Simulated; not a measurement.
# RbNaP3: one candidate structure, part 3 of 4

Where does RbNaP3 go from the start given, rhombohedral perovskite type (R-3c, No. 167)?

DFT PBE, scalar-relativistic, plane waves, PAW. The steps go on from the part before.

### 4 Relaxing cell and atoms

input.yaml reads:

```yaml
crystal:
  lattice:
    - [3.6442148669, 2.1039884344, 2.9314311419]
    - [-3.6442148669, 2.1039884344, 2.9314311419]
    - [0.0, -4.2079768688, 2.9314311419]
  atoms:
    - { symbol: Rb, position: [0.5, 0.5, 0.5] }
    - { symbol: Na, position: [0.0, 0.0, 0.0] }
    - { symbol: P, position: [0.0, 0.5, 0.0] }
    - { symbol: P, position: [0.5, 0.0, 0.0] }
    - { symbol: P, position: [0.0, 0.0, 0.5] }
basis:
  ecutwfc: 420
kpoints:
  mp_grid: { grid: [6, 6, 6] }
hamiltonian:
  xc: pbe
scf:
  occupations: { method: gaussian, width: 0.1 }
output:
  forces: true
  stress: true
  eigenvalues: true
  write_density: true
  write_potential: true
  elf: true
  volumetric_format: npy
relax:
  adjacent_minimum: "off"
  f_tol: 0.01
  max_steps: 80
  cell: { stress_tol: 0.05 }
```

The run is started by

```sh
$ dft run input.yaml --threads 1 --pin off --max-ram 2560MiB --backend cpu --events-out ev --progress --plain --runs-dir out
```

The program printed:

```text
Warning: RAYON_NUM_THREADS=1 ignored (pool sized by the plan → 1); use --threads N
Engine: dft, aarch64-unknown-linux-gnu
Pseudopotentials: kind: paw
Pseudopotential: Rb, paw, valence charge 9, recommended cutoff 420 eV (normal), Rb.paw
Pseudopotential: Na, paw, valence charge 9, recommended cutoff 420 eV (normal), Na.paw
Pseudopotential: P, paw, valence charge 5, recommended cutoff 420 eV (normal), P.paw
Functional definition: PBE
  parameter kappa = 0.804
  parameter beta = 0.06672455060314922
  exchange = pbe_x(kappa = kappa, mu = beta*pi^2/3)
  correlation = pbe_c(beta = beta)
Crystal: 5 atoms, lattice volume = 134.858 Å³
Basis set: ecut = 420 eV, 2613 PW (Γ), exchange–correlation on 72×72×72 points (8 copies of the dense FFT grid, shifted against one another)
Bands: 22, of which v1, the nominal top of the filled ones, is band 17 counted from 1 (16 counted from 0)
Symmetry: 12 space group operations
Space group: R-3m (ITA 166), of the structure as read, at distance tolerance 5.1e-5 Å
k-points: 32 of 216
Non-local potential: Rb, projectors of the file, l = 0: 3, l = 1: 2, l = 2: 2
Non-local potential: Na, projectors of the file, l = 0: 3, l = 1: 2, l = 2: 1
Non-local potential: P, projectors of the file, l = 0: 2, l = 1: 2, l = 2: 2
PAW form: soft (Blöchl's): semilocal exchange-correlation on the pseudo side does not see the compensation charge
PAW one-centre angular grid: Rb, 110 points (default); XC on 64 Gauss nodes
PAW one-centre angular grid: Na, 110 points (default); XC on 64 Gauss nodes
PAW one-centre angular grid: P, 110 points (default); XC on 64 Gauss nodes
Initial density: superposition of atomic densities (neutral atoms: chi_scale 0, normalization atom), corrected by the library's trained network
Initial wavefunctions: pseudopotential atomic-orbital guess
Functional: x = pbe(κ = 0.804, μ = 0.2195149727645171), c = pbe(β = 0.06672455060314922)
SCF iter   1: F=—  HF=-7016.347867 eV  |F-HF|=—  |Δ(HF+E_count)|=         —  Δρ=4.14e-3  dr2=3.65e-2  ethr=1.77e-3  ⟨swp⟩=9.3  Hψ=3874  notcnv=0
preconditioner: auto → Kerker (q_TF=auto, 2.158 Å⁻¹)  [metal: Δε(μ)=0.029 eV  Ē_g=8.196 eV  σ=0.100 eV  W_gap=0.16  n_scr=26 (ndim 8)  ℏωp=15.3 eV  f_vac=0.000  D(μ)=2.86/eV (n_scr^D=18)]
SCF iter   2: F=—  HF=-7016.342082 eV  |F-HF|=—  |Δ(HF+E_count)|=   5.79e-3  Δρ=2.14e-3  dr2=1.40e-2  ethr=1.11e-4  ⟨swp⟩=1.9  Hψ=1103  notcnv=0
SCF iter   3: F=—  HF=-7016.338269 eV  |F-HF|=—  |Δ(HF+E_count)|=   3.81e-3  Δρ=5.67e-4  dr2=1.33e-3  ethr=4.25e-5  ⟨swp⟩=2.4  Hψ=961  notcnv=0
SCF iter   4: F=—  HF=-7016.337764 eV  |F-HF|=—  |Δ(HF+E_count)|=   5.05e-4  Δρ=1.45e-4  dr2=3.86e-5  ethr=4.04e-6  ⟨swp⟩=2.5  Hψ=1058  notcnv=0
SCF iter   5: F=—  HF=-7016.337630 eV  |F-HF|=—  |Δ(HF+E_count)|=   1.33e-4  Δρ=5.30e-5  dr2=4.09e-6  ethr=1.17e-7  ⟨swp⟩=2.0  Hψ=1156  notcnv=0
SCF iter   6: F=—  HF=-7016.337631 eV  |F-HF|=—  |Δ(HF+E_count)|=   1.06e-6  Δρ=2.40e-5  dr2=4.94e-7  ethr=1.24e-8  ⟨swp⟩=2.0  Hψ=1211  notcnv=0
SCF iter   7: F=-7016.337631 eV  HF=-7016.337631 eV  |F-HF|=1.57e-8  |Δ(HF+E_count)|=   1.32e-7  Δρ=5.75e-6  dr2=6.62e-8  ethr=3.03e-10  ⟨swp⟩=15.7  Hψ=6213  notcnv=0
SCF 1 converged in 7 iterations: F = -7016.337631 eV  dr2 = 6.62e-8
relax step   1: F+E_penalty+E_count = -7016.33763105 eV  Δ(F+E_penalty+E_count) = +0.000e0 eV  max|allowed force component| = 8.162e-29 eV/Å  Δτ_max = 0.0000 Å  P = -0.224 GPa  Ω = 134.858 Å³  (7 SCF iters, dr2 threshold 1.00e-7 eV, accepted)
Crystal: 5 atoms, lattice volume = 134.212 Å³
Basis set: ecut = 420 eV, 2601 PW (Γ), exchange–correlation on 72×72×72 points (8 copies of the dense FFT grid, shifted against one another)
Initial density: handed on by an earlier stage of this run
Initial wavefunctions: those handed on with the density
iter 1 solved again at ethr=2.21e-7 eV; its pass at ethr=3.10e-3 eV (dr2=7.29e-5 eV) is discarded
SCF iter   1: F=—  HF=-7016.339062 eV  |F-HF|=—  |Δ(HF+E_count)|=         —  Δρ=1.70e-4  dr2=3.88e-5  ethr=2.21e-7  ⟨swp⟩=3.0  Hψ=4496  notcnv=0
preconditioner: auto → Kerker (q_TF=auto, 2.159 Å⁻¹)  [metal: Δε(μ)=0.062 eV  Ē_g=8.184 eV  σ=0.100 eV  W_gap=0.32  n_scr=26 (ndim 8)  ℏωp=15.4 eV  f_vac=0.000  D(μ)=2.95/eV (n_scr^D=18)]
SCF iter   2: F=—  HF=-7016.338927 eV  |F-HF|=—  |Δ(HF+E_count)|=   1.35e-4  Δρ=9.23e-5  dr2=1.36e-5  ethr=1.18e-7  ⟨swp⟩=2.1  Hψ=1102  notcnv=0
SCF iter   3: F=—  HF=-7016.338924 eV  |F-HF|=—  |Δ(HF+E_count)|=   2.57e-6  Δρ=2.20e-5  dr2=8.83e-7  ethr=4.12e-8  ⟨swp⟩=2.6  Hψ=1070  notcnv=0
iter 4 did not close the SCF: its close was put off for the readings that it lacked (scf_convergence_deferred on its scf_iter line)
SCF iter   4: F=-7016.338924 eV  HF=-7016.338924 eV  |F-HF|=6.35e-9  |Δ(HF+E_count)|=   1.07e-7  Δρ=1.05e-5  dr2=2.33e-7  ethr=2.68e-9  ⟨swp⟩=2.5  Hψ=1127  notcnv=0
iter 5 did not close the SCF: its close was put off for the readings that it lacked (scf_convergence_deferred on its scf_iter line)
SCF iter   5: F=-7016.338924 eV  HF=-7016.338924 eV  |F-HF|=2.97e-9  |Δ(HF+E_count)|=   3.25e-8  Δρ=2.44e-6  dr2=9.83e-9  ethr=7.05e-10  ⟨swp⟩=2.0  Hψ=1021  notcnv=0
SCF iter   6: F=-7016.338924 eV  HF=-7016.338924 eV  |F-HF|=4.22e-10  |Δ(HF+E_count)|=   4.72e-9  Δρ=9.64e-7  dr2=1.27e-9  ethr=2.98e-11  ⟨swp⟩=9.0  Hψ=5063  notcnv=0
SCF 2 converged in 6 iterations: F = -7016.338924 eV  dr2 = 1.27e-9
relax step   2: F+E_penalty+E_count = -7016.33892412 eV  Δ(F+E_penalty+E_count) = -1.293e-3 eV  max|allowed force component| = 1.404e-29 eV/Å  Δτ_max = 0.0000 Å  P = -0.105 GPa  Ω = 134.212 Å³  energy of the carried Pulay correction = +3.169e-5 eV  (6 SCF iters, dr2 threshold 3.68e-7 eV, accepted)
Crystal: 5 atoms, lattice volume = 130.360 Å³
Basis set: ecut = 420 eV, 2565 PW (Γ), exchange–correlation on 72×72×72 points (8 copies of the dense FFT grid, shifted against one another)
iter 1 solved again at ethr=1.85e-5 eV; its pass at ethr=3.10e-3 eV (dr2=6.11e-3 eV) is discarded
SCF iter   1: F=—  HF=-7016.351819 eV  |F-HF|=—  |Δ(HF+E_count)|=         —  Δρ=2.13e-3  dr2=6.11e-3  ethr=1.85e-5  ⟨swp⟩=3.2  Hψ=5289  notcnv=0
preconditioner: auto → Kerker (q_TF=auto, 2.170 Å⁻¹)  [metal: Δε(μ)=0.066 eV  Ē_g=8.237 eV  σ=0.100 eV  W_gap=0.35  n_scr=24 (ndim 8)  ℏωp=15.6 eV  f_vac=0.000  D(μ)=2.94/eV (n_scr^D=18)]
SCF iter   2: F=—  HF=-7016.350818 eV  |F-HF|=—  |Δ(HF+E_count)|=   1.00e-3  Δρ=1.14e-3  dr2=2.03e-3  ethr=1.85e-5  ⟨swp⟩=1.2  Hψ=710  notcnv=0
SCF iter   3: F=—  HF=-7016.350331 eV  |F-HF|=—  |Δ(HF+E_count)|=   4.87e-4  Δρ=1.91e-4  dr2=7.83e-5  ethr=6.14e-6  ⟨swp⟩=2.6  Hψ=1082  notcnv=0
SCF iter   4: F=—  HF=-7016.350299 eV  |F-HF|=—  |Δ(HF+E_count)|=   3.17e-5  Δρ=1.03e-4  dr2=1.32e-5  ethr=2.37e-7  ⟨swp⟩=2.0  Hψ=1183  notcnv=0
SCF iter   5: F=—  HF=-7016.350300 eV  |F-HF|=—  |Δ(HF+E_count)|=   4.68e-7  Δρ=1.87e-5  dr2=2.85e-7  ethr=3.99e-8  ⟨swp⟩=2.2  Hψ=1225  notcnv=0
SCF iter   6: F=-7016.350300 eV  HF=-7016.350300 eV  |F-HF|=2.32e-8  |Δ(HF+E_count)|=   5.66e-7  Δρ=3.89e-6  dr2=1.81e-8  ethr=7.30e-10  ⟨swp⟩=14.0  Hψ=6049  notcnv=0
SCF 3 converged in 6 iterations: F = -7016.350300 eV  dr2 = 1.81e-8
relax step   3: F+E_penalty+E_count = -7016.35030020 eV  Δ(F+E_penalty+E_count) = -1.138e-2 eV  max|allowed force component| = 2.616e-29 eV/Å  Δτ_max = 0.0000 Å  P = +0.676 GPa  Ω = 130.360 Å³  energy of the carried Pulay correction = +2.255e-4 eV  (6 SCF iters, dr2 threshold 2.41e-7 eV, accepted)
[... from here on, the SCF cycles and remarks between the steps are left out ...]
relax step   4: F+E_penalty+E_count = -7016.37841761 eV  Δ(F+E_penalty+E_count) = -2.812e-2 eV  max|allowed force component| = 6.561e-30 eV/Å  Δτ_max = 0.0000 Å  P = +1.308 GPa  Ω = 127.857 Å³  energy of the carried Pulay correction = +3.562e-4 eV  (6 SCF iters, dr2 threshold 5.00e-7 eV, accepted)
relax step   5: F+E_penalty+E_count = -7016.45257901 eV  Δ(F+E_penalty+E_count) = -7.416e-2 eV  max|allowed force component| = 8.316e-31 eV/Å  Δτ_max = 0.0000 Å  P = +2.029 GPa  Ω = 125.407 Å³  energy of the carried Pulay correction = +4.878e-4 eV  (6 SCF iters, dr2 threshold 5.00e-7 eV, accepted)
relax step   6: F+E_penalty+E_count = -7016.64499926 eV  Δ(F+E_penalty+E_count) = -1.924e-1 eV  max|allowed force component| = 1.359e-29 eV/Å  Δτ_max = 0.0000 Å  P = +1.297 GPa  Ω = 128.267 Å³  energy of the carried Pulay correction = +3.479e-4 eV  (6 SCF iters, dr2 threshold 5.00e-7 eV, accepted)
relax step   7: F+E_penalty+E_count = -7016.78033080 eV  Δ(F+E_penalty+E_count) = -1.353e-1 eV  max|allowed force component| = 5.175e-29 eV/Å  Δτ_max = 0.0000 Å  P = +0.631 GPa  Ω = 130.491 Å³  energy of the carried Pulay correction = +2.429e-4 eV  (6 SCF iters, dr2 threshold 5.00e-7 eV, accepted)
relax step   8: F+E_penalty+E_count = -7016.81610834 eV  Δ(F+E_penalty+E_count) = -3.578e-2 eV  max|allowed force component| = 1.262e-29 eV/Å  Δτ_max = 0.0000 Å  P = +0.411 GPa  Ω = 130.259 Å³  energy of the carried Pulay correction = +2.610e-4 eV  (6 SCF iters, dr2 threshold 5.00e-7 eV, accepted)
relax step   9: F+E_penalty+E_count = -7016.81937238 eV  Δ(F+E_penalty+E_count) = -3.264e-3 eV  max|allowed force component| = 9.230e-30 eV/Å  Δτ_max = 0.0000 Å  P = -0.201 GPa  Ω = 133.105 Å³  energy of the carried Pulay correction = +1.192e-4 eV  (6 SCF iters, dr2 threshold 5.00e-7 eV, accepted)
relax step  10: F+E_penalty+E_count = -7016.81997054 eV  Δ(F+E_penalty+E_count) = -5.982e-4 eV  max|allowed force component| = 2.677e-29 eV/Å  Δτ_max = 0.0000 Å  P = -0.010 GPa  Ω = 132.263 Å³  energy of the carried Pulay correction = +1.605e-4 eV  (6 SCF iters, dr2 threshold 1.05e-7 eV, accepted)
relax step  11: F+E_penalty+E_count = -7016.84701627 eV  Δ(F+E_penalty+E_count) = -2.705e-2 eV  max|allowed force component| = 1.278e-29 eV/Å  Δτ_max = 0.0000 Å  P = +0.287 GPa  Ω = 132.263 Å³  stress off target by 4.29e-1 GPa  SCF on the basis re-selected at this cell (its energy is not comparable with the rows above)  (7 SCF iters)
relax step  12: F+E_penalty+E_count = -7016.85017690 eV  Δ(F+E_penalty+E_count) = -3.161e-3 eV  max|allowed force component| = 1.408e-29 eV/Å  Δτ_max = 0.0000 Å  P = +0.060 GPa  Ω = 133.190 Å³  energy of the carried Pulay correction = -4.729e-5 eV  (6 SCF iters, dr2 threshold 4.60e-7 eV, accepted)
relax step  13: F+E_penalty+E_count = -7016.85031530 eV  Δ(F+E_penalty+E_count) = -1.384e-4 eV  max|allowed force component| = 3.866e-29 eV/Å  Δτ_max = 0.0000 Å  P = +0.002 GPa  Ω = 133.433 Å³  energy of the carried Pulay correction = -5.960e-5 eV  (6 SCF iters, dr2 threshold 2.03e-8 eV, accepted)
iter 1 solved again at ethr=1.07e-7 eV; its pass at ethr=3.10e-3 eV (dr2=3.52e-5 eV) is discarded
SCF iter   1: F=—  HF=-7016.850037 eV  |F-HF|=—  |Δ(HF+E_count)|=         —  Δρ=1.01e-4  dr2=2.98e-7  ethr=1.07e-7  ⟨swp⟩=5.6  Hψ=6824  notcnv=0
preconditioner: auto → Kerker (q_TF=auto, 2.162 Å⁻¹)  [metal: Δε(μ)=0.018 eV  Ē_g=8.262 eV  σ=0.100 eV  W_gap=0.10  n_scr=24 (ndim 8)  ℏωp=15.4 eV  f_vac=0.000  D(μ)=6.33/eV (n_scr^D=48)]
SCF iter   2: F=—  HF=-7016.850305 eV  |F-HF|=—  |Δ(HF+E_count)|=   2.68e-4  Δρ=5.13e-5  dr2=7.53e-8  ethr=9.02e-10  ⟨swp⟩=2.5  Hψ=1304  notcnv=0
SCF iter   3: F=—  HF=-7016.850401 eV  |F-HF|=—  |Δ(HF+E_count)|=   9.66e-5  Δρ=1.31e-6  dr2=8.23e-10  ethr=2.28e-10  ⟨swp⟩=2.0  Hψ=1164  notcnv=0
SCF iter   4: F=—  HF=-7016.850401 eV  |F-HF|=—  |Δ(HF+E_count)|=   2.55e-8  Δρ=3.35e-7  dr2=1.29e-10  ethr=2.49e-12  ⟨swp⟩=2.1  Hψ=1261  notcnv=0
iter 5 did not close the SCF: its close was put off for the readings that it lacked (scf_convergence_deferred on its scf_iter line)
SCF iter   5: F=-7016.850401 eV  HF=-7016.850401 eV  |F-HF|=1.62e-10  |Δ(HF+E_count)|=  7.79e-10  Δρ=1.47e-7  dr2=4.36e-11  ethr=1.00e-12  ⟨swp⟩=2.0  Hψ=1201  notcnv=0
SCF iter   6: F=-7016.850401 eV  HF=-7016.850401 eV  |F-HF|=1.46e-11  |Δ(HF+E_count)|=  1.55e-10  Δρ=6.85e-8  dr2=8.08e-12  ethr=1.00e-12  ⟨swp⟩=8.3  Hψ=4304  notcnv=0
SCF 14 converged in 6 iterations: F = -7016.850401 eV  dr2 = 8.08e-12
relax step  14: F+E_penalty+E_count = -7016.85040148 eV  Δ(F+E_penalty+E_count) = -8.617e-5 eV  max|allowed force component| = 1.758e-29 eV/Å  Δτ_max = 0.0000 Å  P = +0.003 GPa  Ω = 133.433 Å³  stress off target by 4.54e-3 GPa  SCF on the basis re-selected at this cell (its energy is not comparable with the rows above)  (6 SCF iters)
basis re-selected at this cell: Δ(F+E_penalty+E_count) = -8.617e-5 eV, ΔP = +0.002 GPa vs the last step (what re-selecting the basis moved, of the pressure what is left beyond the Pulay correction that the steps carried, after the strain that the cell walked since its last selection, with what the two solves' SCF thresholds leave and, on support functions, any second-order correction that the steps lacked; it is no measure of the basis error at this ecutwfc). This SCF's stress stands 4.54e-3 GPa from its target on what of the cell is left free (relax.cell.stress_tol is 5.00e-2 GPa) and its largest allowed force component is 1.76e-29 eV/Å (relax.f_tol is 1.00e-2 eV/Å): within both
SCF converged after 6 iterations
Free energy (F): -7016.850401 eV
Harris-Foulkes:  -7016.850401 eV  (|F-HF|=1.46e-11)
Internal energy: -7016.818764 eV  (E = F + TS)
E sigma→0 (E₀):  -7016.834583 eV
Entropy (-TS):   -0.031637 eV (-6.327 meV/atom)
Fermi energy:    3.740004 eV
--- Per-component energies (eV) ---
  E_band       = -288.763675
  E_kinetic    = 512.963419
  E_local      = -2238.015740  (includes V_loc(G=0)·N_el)
  E_nonlocal   = 390.994185
  E_hartree    = 752.083460
  E_xc         = -347.134866
  E_vxc        = -360.215680  (∫ρ·V_xc dr)
  E_paw        = -4588.756657  (= ΣΔE_a)
  E_vpaw       = -98.656798  (= ΣTr[D̂ρ^β])
  E_aug_tail   = -0.000032  (compensation charges beyond the density's cutoff)
  E_ewald      = -1498.952534
  E_smearing   = -0.031637  (= −TS)
  E_closure    = -0.000000  (closes the sum)
  Σ components = -7016.850401   (vs F -7016.850401, Δ=0.00e0)
--- Forces (eV/Å), atoms counted from 1 ---
  atom   1  Rb    -0.00000000     0.00000000    -0.00000000
  atom   2  Na     0.00000000     0.00000000    -0.00000000
  atom   3  P     -0.00000000    -0.00000000    -0.00000000
  atom   4  P     -0.00000000     0.00000000    -0.00000000
  atom   5  P     -0.00000000    -0.00000000     0.00000000
  max |Σ_I F_I| component: 3.83e-29 eV/Å
--- Stress (GPa, compression-positive) ---
        0.004542      -0.000000      -0.000000
       -0.000000       0.004542       0.000000
       -0.000000       0.000000       0.000277
  P = ⅓ Tr σ = 0.0031 GPa (0.031 kbar)
--- Band table (eV; the first three rows and the last of 32) ---
  k-point 0: bands = ["-46.8933", "-21.9271", "-18.8721", "-18.8372", "-18.8372", "-6.2924", "-6.2568", "-6.1168", "-6.1168", "-4.2432", "-4.2432", "1.3990", "1.3990", "2.3341", "3.3898", "3.8646", "3.8646", "6.3368", "6.3486", "6.3486", "7.5551", "7.5551"]
  k-point 1: bands = ["-46.8933", "-21.9272", "-18.8712", "-18.8378", "-18.8372", "-6.5387", "-6.1756", "-6.1471", "-5.8619", "-4.3631", "-4.1955", "1.4485", "1.6473", "2.4192", "3.1800", "3.7178", "3.7202", "5.7698", "5.8473", "6.3012", "7.9085", "7.9245"]
  k-point 2: bands = ["-46.8933", "-21.9275", "-18.8693", "-18.8388", "-18.8372", "-6.7024", "-6.2041", "-6.1812", "-5.4468", "-4.6585", "-4.1033", "1.4851", "2.3062", "2.7547", "2.8255", "3.4656", "3.5493", "4.6234", "4.7952", "6.2227", "8.8016", "8.9018"]
  k-point 31: bands = ["-46.8933", "-21.9265", "-18.8689", "-18.8403", "-18.8403", "-6.3288", "-6.1722", "-6.1722", "-5.3870", "-5.3870", "-3.7926", "0.5816", "1.4196", "1.4196", "3.5970", "4.1338", "4.1338", "6.3006", "6.3825", "6.3825", "8.4555", "9.5059"]
--- Relaxed structure (12 steps of the walk, 12 accepted, 2 SCFs on fresh bases) ---
  F+E_penalty+E_count = -7016.85040148 eV   max|allowed force component| = 1.758e-29 eV/Å   (the final SCF, on the basis selected at the relaxed cell)
  cell:  # Å, volume = 133.4333 Å³
    - [4.2578398995525975, 2.4582650121730203, 2.124686798933177]
    - [-4.2578398995525975, 2.4582650121730203, 2.124686798933177]
    - [-7.217260769593053e-34, -4.9165300243460415, 2.124686798933177]
  atoms:
    - { symbol: Rb, position: [0.49999999999999994, 0.49999999999999994, 0.49999999999999994] }
    - { symbol: Na, position: [-2.1581259960054918e-34, -1.923083996128663e-34, -1.3168972683384539e-34] }
    - { symbol: P, position: [-2.7755575615628914e-17, 0.4999999999999999, 0.0] }
    - { symbol: P, position: [0.4999999999999999, -2.7755575615628914e-17, 0.0] }
    - { symbol: P, position: [2.7755575615628914e-17, 2.7755575615628914e-17, 0.4999999999999999] }
```

It took 87 s on 1 thread of Arm Neoverse V2, shared host; peak memory 0.41 GiB.

Relaxation path:

```csv
step,energy from step 1 (eV/cell),largest force component (eV/Å),pressure (GPa),volume (Å³)
1,0.0000,0.0000,-0.22,134.86
2,-0.0013,0.0000,-0.11,134.21
3,-0.0127,0.0000,0.68,130.36
4,-0.0408,0.0000,1.31,127.86
5,-0.1149,0.0000,2.03,125.41
6,-0.3074,0.0000,1.30,128.27
7,-0.4427,0.0000,0.63,130.49
8,-0.4785,0.0000,0.41,130.26
9,-0.4817,0.0000,-0.20,133.11
10,-0.4823,0.0000,-0.01,132.26
11,-0.5094,0.0000,0.29,132.26
12,-0.5125,0.0000,0.06,133.19
13,-0.5127,0.0000,0.00,133.43
14,-0.5128,0.0000,0.00,133.43
```

Step 1 is the start. Steps 11, 14 each repeat the geometry before them on a plane-wave basis chosen anew, so the energy can jump there without any move.

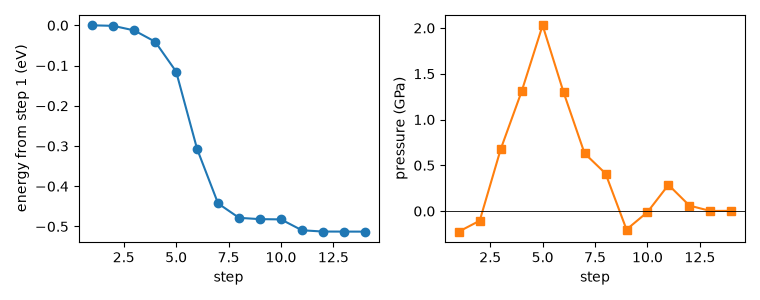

Energy and pressure along the relaxation.

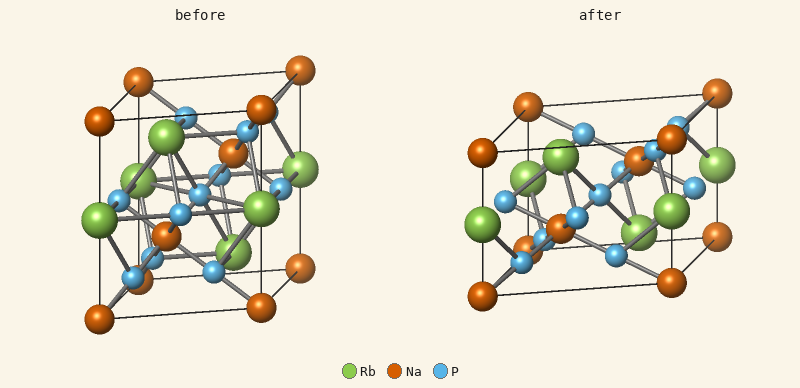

The structure before (left) and after (right) the relaxation, drawn at the same scale.

Lengths and angles in the start's conventional setting:

|  | before | after | change |
| --- | --- | --- | --- |
| a (Å) | 7.288 | 8.516 | +16.8 % |
| b (Å) | 7.288 | 8.516 | +16.8 % |
| c (Å) | 8.794 | 6.374 | -27.5 % |
| volume (Å³/atom) | 26.97 | 26.69 | -1.1 % |
| shortest distance (Å) | 2.564 | 2.678 | +4.4 % |
| space group (0.01 Å) | R-3m | R-3m | same |

The run keeps the 12 symmetry operations of the start, so it could not have lowered the symmetry.

The maps below are laid out on this run's own conventional cell (a, b, c = 8.516, 8.516, 6.374 Å).

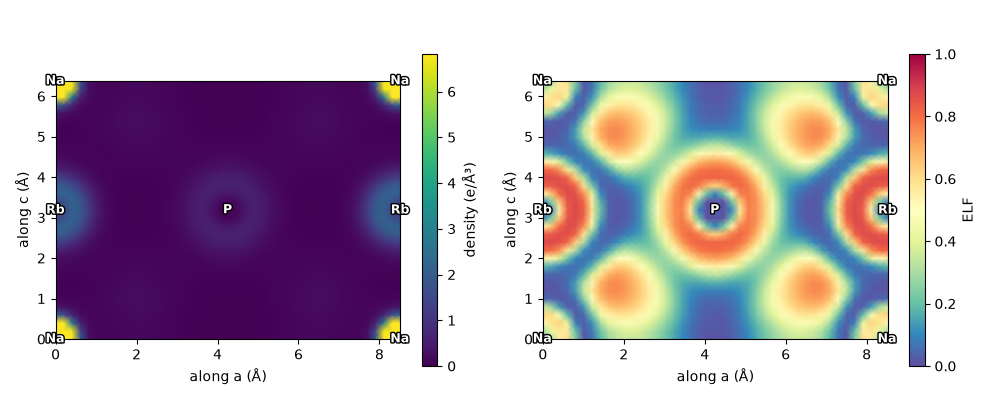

Density (left) and ELF (right) in a lattice plane of the grid's cell (edges 8.52 and 6.37 Å, at 0.000 of the third edge), which holds Rb and Na and P. Only atoms in the plane are labelled; the density scale stops at 6.82 e/Å³. Both are smooth fields of the valence electrons: close to the nuclei they are not physical.

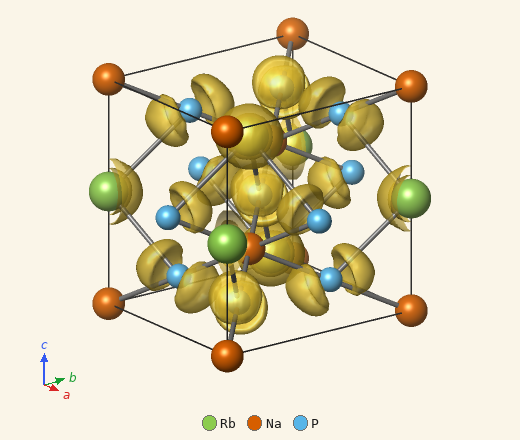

Surface of ELF = 0.85, drawn in one cell.

The highest ELF values outside the cores: 0.93 beside P, off the lines to its neighbours, 0.9 Å from P.

[end of part 3 of 4]
